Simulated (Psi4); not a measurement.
# FNO (nitrosyl fluoride): SVWN-RPA/3-21G (density fitting, force field MMFF94)

Aim: a geometry optimisation of FNO (nitrosyl fluoride). The job is set up through a Python script.

The calculation is run with Psi4 1.11.

### Step 1. Starting point

FNO has 3 atoms, charge 0, and is taken as a singlet. SMILES: `O=NF`. Geometry: embedded from SMILES. The run starts from this shape.

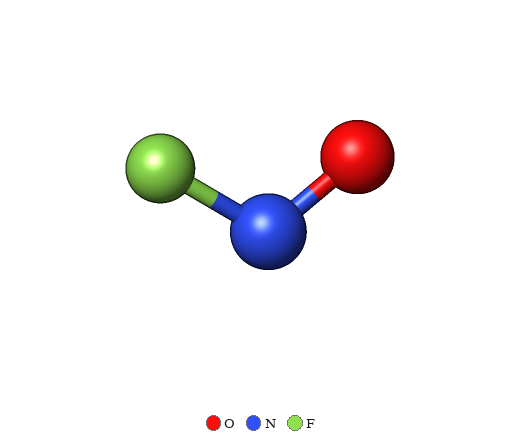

Viewed from a chosen angle; oxygen red, nitrogen blue, fluorine green.

### Step 2. A geometry optimisation at SVWN-RPA/3-21G (density fitting, force field MMFF94)

job.py

```python
import psi4
from rdkit import Chem
from rdkit.Chem import AllChem

psi4.set_memory(1600000000)
psi4.set_num_threads(1)
psi4.set_output_file('output.dat', False)

rd = Chem.AddHs(Chem.MolFromSmiles('O=NF'))
AllChem.EmbedMolecule(rd, randomSeed=398)
AllChem.MMFFOptimizeMolecule(rd, maxIters=2000)
atoms = '\n'.join(Chem.MolToXYZBlock(rd).splitlines()[2:])
molecule = psi4.geometry('0 1\n' + atoms + '')

psi4.set_options({
    'geom_maxiter': 60,
})

e, wfn = psi4.optimize('svwn/3-21G', molecule=molecule, return_wfn=True)
print(f'svwn/3-21G energy: {e:.10f} Eh')
molecule.save_xyz_file('final.xyz', False)
```

On the command line:

```
$ python job.py
```

output.dat:

```text
Psi4 1.11 release

gradient() will perform analytic gradient computation.

   => Loading Basis Set <=

    Name: 3-21G
    Role: ORBITAL
    Keyword: BASIS

         ---------------------------------------------------------
                                   SCF
                              RKS Reference
                        1 Threads,   1525 MiB Core
         ---------------------------------------------------------

  ==> Geometry <==

    Molecular point group: cs
    Full point group: Cs

    Geometry (in Angstrom), charge = 0, multiplicity = 1:

[... 147 lines left out ...]
   @DF-RKS iter   4:  -227.31428006043069   -6.55960e-02   6.06475e-03 DIIS/ADIIS
[... 186 lines left out ...]
	  Convergence Criteria     1.00e-06 *    3.00e-04 *             o    1.20e-03 *             o~
[... 178 lines left out ...]
 Dipole Y            :         -0.1194364            0.1549908            0.0355544
[... 206 lines left out ...]
    One-Electron Energy =                -441.7822639208554847
[... 206 lines left out ...]
   @DF-RKS iter   9:  -227.33158665961130    2.84217e-14   2.20689e-09 DIIS
[... 220 lines left out ...]
   @DF-RKS iter   4:  -227.33159896161220   -1.33794e-06   2.65791e-05 DIIS
[... 204 lines left out ...]
   @DF-RKS iter   1:  -227.33159939142075   -5.71164e-04   1.78312e-05 DIIS
[... 155 lines left out ...]
	  Convergence Criteria     1.00e-06 *    3.00e-04 *             o    1.20e-03 *             o
[... 4 lines left out ...]
Next Geometry in Ang
	Fragment 1 (Ang)

	    O  -1.1261507192  -0.2511482143   0.0000000000
	    N  -0.2318891879   0.5323382848   0.0000000000
	    F   1.1190621664  -0.1809370486   0.0000000000

    Final optimized geometry and variables:
    Molecular point group: cs
    Full point group: Cs

    Geometry (in Angstrom), charge = 0, multiplicity = 1:

    O           -1.126081831919    -0.251134142247     0.000000000000
    N           -0.231820876583     0.532282410946     0.000000000000
    F            1.118924967781    -0.180895246774     0.000000000000

[set-up sections that repeat, and orbital energies of the middle runs, are left out above]
```

The script printed:

```text
Optimizer: Optimization complete!
svwn/3-21G energy: -227.3315994629 Eh
```

Wall time 8.4 s (1 thread of Intel Xeon Platinum 8259CL at 2.50GHz (Skylake/Cascade Lake), shared host); peak memory 0.29 GiB.

Step by step:

| step | energy from the first frame kept (eV) | largest force (eV/Å) |
| --- | --- | --- |
| 0 | 0.0000 | 4.3604 |
| 1 | -0.2154 | 2.3172 |
| 2 | -0.2841 | 0.3436 |
| 3 | -0.2878 | 0.1401 |
| 4 | -0.2882 | 0.0297 |
| 5 | -0.2882 | 0.0072 |

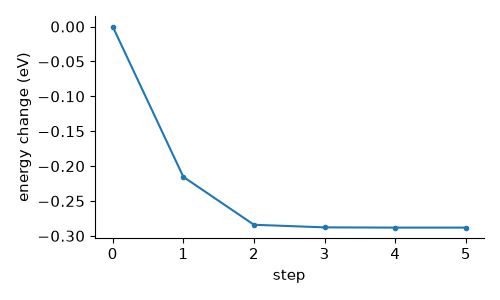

Energy along the run.

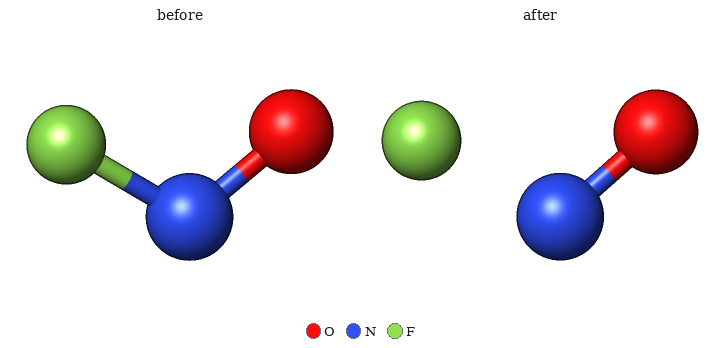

Before and after, at one scale.

After the run. Bond lengths: O1–N2 1.189 Å, N2–F3 1.527 Å. Angles: O1–N2–F3 110.9°.

### Step 3. Outcome

At SVWN-RPA/3-21G (density fitting, force field MMFF94):

| quantity | value |
| --- | --- |
| total energy at the end | -227.33160 Eh |
| dipole moment | 0.66 D |
| HOMO energy | -7.89 eV |
| LUMO energy | -5.02 eV |
| HOMO–LUMO gap | 2.87 eV |

What this shows: At the final geometry: Bond lengths: O1–N2 1.189 Å, N2–F3 1.527 Å. Angles: O1–N2–F3 110.9°. The optimisation took 6 steps and changed the energy by -0.288 eV.
